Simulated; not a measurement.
Phonon calculation, with input and output: Rh

The run: phonon calculation of Rh (Fm-3m, 1 atom in the cell). Method and program: DFT PBE, scalar-relativistic, plane waves, PAW.

The structure was made by a generator, so it may or may not be a known phase. The run did not end well. Figures and captions count atoms from 1; the log counts them from 0 in places.

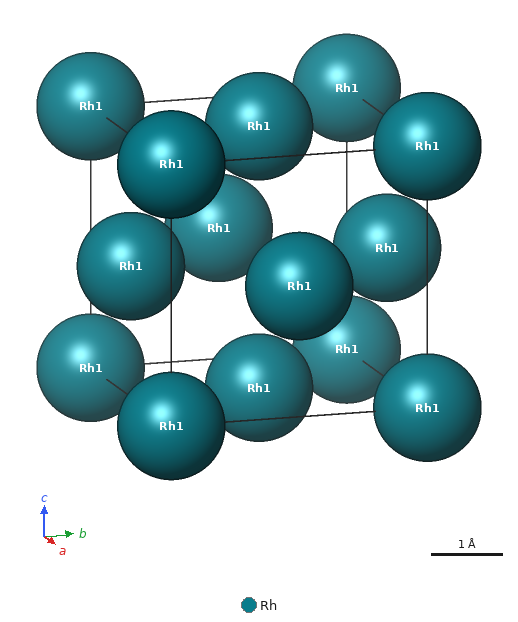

Figure 1. The structure (spheres-only view of the cell 4 times as large as that of the calculation, set on its symmetry axes, seen slightly off an axis; atoms are numbered from 1 in the order of the input).

## Input file
```yaml
crystal:
  lattice:
    - [0.0, 1.9175370828, 1.9175370828]
    - [1.9175370828, 0.0, 1.9175370828]
    - [1.9175370828, 1.9175370828, 0.0]
  atoms:
    - { symbol: Rh, position: [0.0, 0.0, 0.0] }
basis:
  ecutwfc: 420
kpoints:
  mp_grid: { grid: [24, 24, 24] }
hamiltonian:
  xc: pbe
scf:
  occupations: { method: fermi_dirac, width: 0.15 }
output:
  eigenvalues: true
phonons:
  method: dfpt
  eigenvectors: true
  qmesh: [4, 4, 4]
  temperatures: { t_max: 1000, t_step: 100 }
  qpath:
    path:
      - [[0.0, 0.0, 0.0], [0.5, 0.0, 0.5], [0.625, 0.25, 0.625]]
      - [[0.375, 0.375, 0.75], [0.0, 0.0, 0.0], [0.5, 0.5, 0.5], [0.5, 0.25, 0.75], [0.5, 0.0, 0.5]]
    npoints: 8
```

Run on 1 thread of Arm Neoverse V2, 24 GiB of memory available, shared host.

Launched with:
```bash
dft run input.yaml --threads 1 --pin off --max-ram 2560MiB --backend cpu --events-out ev --progress --plain --runs-dir out
```

## What the program printed
```
Engine: dft, aarch64-unknown-linux-gnu
Pseudopotentials: kind: paw
Pseudopotential: Rh, paw, valence charge 17, recommended cutoff 420 eV (normal), Rh.paw
Functional definition: PBE
  parameter kappa = 0.804
  parameter beta = 0.06672455060314922
  exchange = pbe_x(kappa = kappa, mu = beta*pi^2/3)
  correlation = pbe_c(beta = beta)
Crystal: 1 atoms, lattice volume = 14.101 Å³
Basis set: ecut = 420 eV, 283 PW (Γ), exchange–correlation on 40×40×40 points (8 copies of the dense FFT grid, shifted against one another)
Bands: 13, of which v1, the nominal top of the filled ones, is band 9 counted from 1 (8 counted from 0)
Symmetry: 48 space group operations
k-points: 413 of 13824
Non-local potential: Rh, projectors of the file, l = 0: 3, l = 1: 2, l = 2: 2, l = 3: 1
PAW form: soft (Blöchl's): semilocal exchange-correlation on the pseudo side does not see the compensation charge
PAW one-centre angular grid: Rh, 590 points (default); XC on 64 Gauss nodes
Initial density: superposition of atomic densities (neutral atoms: chi_scale 0, normalization atom), corrected by the library's trained network
Initial wavefunctions: pseudopotential atomic-orbital guess
Functional: x = pbe(κ = 0.804, μ = 0.2195149727645171), c = pbe(β = 0.06672455060314922)
SCF iter   1: F=—  HF=-6402.940831 eV  |F-HF|=—  |Δ(HF+E_count)|=         —  Δρ=3.36e-3  dr2=5.82e-4  ethr=1.77e-3  ⟨swp⟩=4.8  Hψ=29148  notcnv=0
preconditioner: auto → none  [metal: Δε(μ)=0.005 eV  Ē_g=13.706 eV  σ=0.150 eV  W_gap=0.01  n_scr=0 (ndim 8)  ℏωp=29.7 eV  f_vac=0.000  D(μ)=1.43/eV (n_scr^D=14)]
SCF iter   2: F=—  HF=-6402.940871 eV  |F-HF|=—  |Δ(HF+E_count)|=   4.00e-5  Δρ=1.65e-3  dr2=1.05e-4  ethr=3.42e-6  ⟨swp⟩=2.3  Hψ=11427  notcnv=0
SCF iter   3: F=—  HF=-6402.940867 eV  |F-HF|=—  |Δ(HF+E_count)|=   4.26e-6  Δρ=8.57e-4  dr2=1.86e-5  ethr=6.19e-7  ⟨swp⟩=2.6  Hψ=8394  notcnv=0
SCF iter   4: F=—  HF=-6402.940877 eV  |F-HF|=—  |Δ(HF+E_count)|=   9.61e-6  Δρ=3.10e-4  dr2=2.73e-6  ethr=1.09e-7  ⟨swp⟩=2.6  Hψ=7953  notcnv=0
SCF iter   5: F=—  HF=-6402.940877 eV  |F-HF|=—  |Δ(HF+E_count)|=   2.77e-7  Δρ=5.64e-5  dr2=1.12e-7  ethr=1.60e-8  ⟨swp⟩=2.1  Hψ=7332  notcnv=0
SCF iter   6: F=—  HF=-6402.940878 eV  |F-HF|=—  |Δ(HF+E_count)|=   7.84e-7  Δρ=5.25e-6  dr2=9.12e-10  ethr=6.61e-10  ⟨swp⟩=2.0  Hψ=8139  notcnv=0
SCF iter   7: F=—  HF=-6402.940878 eV  |F-HF|=—  |Δ(HF+E_count)|=  6.57e-10  Δρ=5.32e-7  dr2=1.15e-11  ethr=5.36e-12  ⟨swp⟩=2.1  Hψ=8324  notcnv=0
SCF iter   8: F=-6402.940878 eV  HF=-6402.940878 eV  |F-HF|=1.82e-12  |Δ(HF+E_count)|=  3.64e-12  Δρ=1.90e-8  dr2=1.28e-14  ethr=1.00e-12  ⟨swp⟩=5.0  Hψ=19838  notcnv=0
SCF 1 converged in 8 iterations: F = -6402.940878 eV  dr2 = 1.28e-14
  greatest PAW one-centre occupation: 1.000 electrons in one spin orbital (limit 2), on the Rh atom at site 0 (counted from 0), in its partial waves of l = 0
```

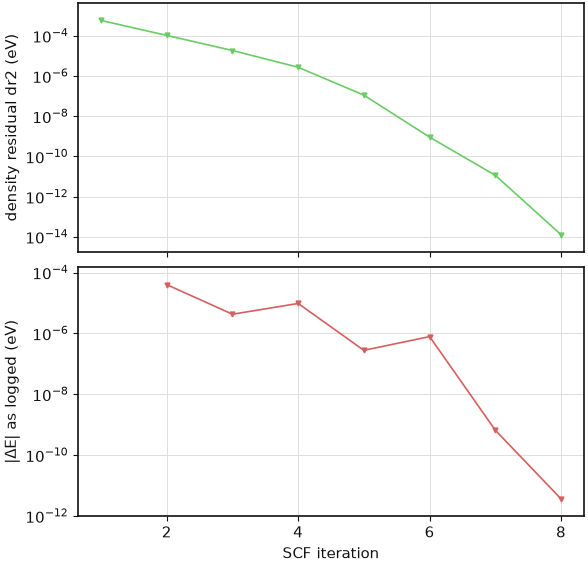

Figure 2. Convergence of the self-consistent field: density residual dr2 and size of the energy change against the SCF iteration. The run ended after 8 iterations.

```
NSCF: frozen V_eff on 413 k-points
NSCF: frozen V_eff on 1063 k-points
DFPT response loops at q = (0, 0, 0) (fractional): preconditioner auto → Kerker (q_TF=auto, 2.815 Å⁻¹) (partly filled bands, converged f_vac=0.000); β = 1.00, the filter's whole step (`scf.mixing.beta` (0.50) is not read by the response loops under this deck's `scf.mixing.preconditioner`; to damp them name `kerker` or `kerker_dos`, under which they read `scf.mixing.beta`, and type it under 1.00, their step now; both keys bind the ground state too); Broyden in place of MSR1
NSCF: frozen V_eff on 14400 k-points
DFPT response loops at q = (0, 0, 0.25) (fractional): mixed as the last ones told, above
phonons.qmesh, q = [0.0000, 0.0000, 0.2500]: its response loops start from zero, take more passes and end by a threshold: the memory limit or budget leaves too little room for the subspace of the ground state's own states beside the solves, or none could be made (phonons.method)
NSCF: frozen V_eff on 7228 k-points
DFPT response loops at q = (0, 0, -0.5) (fractional): mixed as the last ones told, above
phonons.qmesh, q = [0.0000, 0.0000, -0.5000]: its response loops start from zero, take more passes and end by a threshold: the memory limit or budget leaves too little room for the subspace of the ground state's own states beside the solves, or none could be made (phonons.method)
NSCF: frozen V_eff on 7512 k-points
DFPT response loops at q = (0, 0.25, 0.25) (fractional): mixed as the last ones told, above
phonons.qmesh, q = [0.0000, 0.2500, 0.2500]: its response loops start from zero, take more passes and end by a threshold: the memory limit or budget leaves too little room for the subspace of the ground state's own states beside the solves, or none could be made (phonons.method)
NSCF: frozen V_eff on 27648 k-points
NSCF: frozen V_eff on 27648 k-points
phonons.qmesh, q = [0.0000, 0.2500, -0.5000]: its response loops start from zero, take more passes and end by a threshold: the memory limit or budget leaves too little room for the subspace of the ground state's own states beside the solves, or none could be made (phonons.method)
NSCF: frozen V_eff on 27648 k-points
Step stopped at a memory limit. What follows is not a result of the run: it is the report of the last solve that finished, which converged after 8 SCF iterations.
Free energy (F): -6402.940878 eV
Harris-Foulkes:  -6402.940878 eV  (|F-HF|=1.82e-12)
Internal energy: -6402.834205 eV  (E = F + TS)
E sigma→0 (E₀):  -6402.887541 eV
Entropy (-TS):   -0.106673 eV (-106.673 meV/atom)
Fermi energy:    21.658940 eV
--- Per-component energies (eV) ---
  E_band       = -95.646595
  E_kinetic    = 572.743214
  E_local      = -1594.468115  (includes V_loc(G=0)·N_el)
  E_nonlocal   = 354.630545
  E_hartree    = 560.404103
  E_xc         = -221.707739
  E_vxc        = -278.308559  (∫ρ·V_xc dr)
  E_paw        = -3586.885128  (= ΣΔE_a)
  E_vpaw       = -271.052726  (= ΣTr[D̂ρ^β])
  E_aug_tail   = 0.000842  (compensation charges beyond the density's cutoff)
  E_ewald      = -2487.551926
  E_smearing   = -0.106673  (= −TS)
  E_closure    = 0.000000  (closes the sum)
  Σ components = -6402.940878   (vs F -6402.940878, Δ=0.00e0)
--- Band table (eV; the first three rows and the last of 413) ---
  k-point 0: bands = ["-57.1196", "-24.6201", "-24.6201", "-24.6201", "13.8958", "18.7186", "18.7186", "18.7186", "20.7218", "20.7218", "37.4999", "42.6987", "42.6987"]
  k-point 1: bands = ["-57.1179", "-24.6319", "-24.6217", "-24.6217", "13.9645", "18.6883", "18.7456", "18.7456", "20.7067", "20.7067", "37.5966", "42.3101", "42.7960"]
  k-point 2: bands = ["-57.1129", "-24.6664", "-24.6264", "-24.6264", "14.1661", "18.6056", "18.8210", "18.8210", "20.6684", "20.6684", "37.8691", "41.3922", "43.0836"]
  k-point 412: bands = ["-56.9850", "-25.0626", "-25.0626", "-24.8743", "16.8478", "18.0185", "18.0185", "20.5268", "22.6297", "31.1141", "31.1141", "32.6695", "34.0828"]
End of that report.
Error: memory limit exceeded: the `dfpt response` phase needs 3.88 GiB against the run's memory maximum of 2.50 GiB; largest carriers: scf state 1.49 GiB, plane-wave basis 0.55 GiB, retained responses 0.55 GiB, fixed right-hand sides 0.53 GiB, unmodelled-tail allowance 0.28 GiB; wavefunction blocks cannot be spilled: a `phonons` calculation is not among those that spill (`scf`, `evaluate`, and `md` and `relax` at a fixed cell)
with nothing else changed it takes a maximum of at least 3.88 GiB, with nothing to spare, and 4.27 GiB leaves up to a tenth: --max-ram 4.27GiB where that set the maximum, else more of the term that did, and with no share typed, where 4.27 GiB is over 0.88 of the host's memory or its container's limit, a share of 0.88 or more that holds the maximum too (--max-ram-frac F), where one does; The budget is ten elevenths of this run's memory maximum, which was set by `override`, `--max-ram`. Only more of that lifts it, as far as the next of its terms, where there is one: `probe`, the memory found free on the host or within its container's limit (plus what this process already holds); `hard-limit-fraction`, `--max-ram-frac`'s share of the host's memory or its container's limit, at most the whole. Or run on fewer --threads (every phase holds memory for each worker), or reduce the deck (k-points, bands, cutoff, basis.xc_grid; a resume cannot: its deck is fixed); --dry-run prints the memory plan (there is none under scf.eigensolver.kind: dense, nor of a phonons: deck that is refused for the q-mesh of its integrals; under relax.cell it leaves out what runs after the relaxation; the manual's page Python interface lists what else it leaves out, under The engine at run.memory_plan())
```

## Outcome

| quantity | value |
| --- | --- |
| outcome | ended with an error |
| space group (tolerance 0.01 Å) | Fm-3m (225) |
| wall time | 14 min |
| peak memory | 2.6 GiB |

## Diagnosis

The run ended with an error: “memory limit exceeded: the `dfpt response` phase needs 3.88 GiB against the run's memory maximum of 2.50 GiB; largest carriers: scf state 1.49 GiB, plane-wave basis 0.55 GiB, retained responses 0.55 GiB, fixed right-hand sides 0.53 GiB, unmodelled-tail allowance 0.28 GiB …” Results for this metal are sensitive to the k-point mesh.
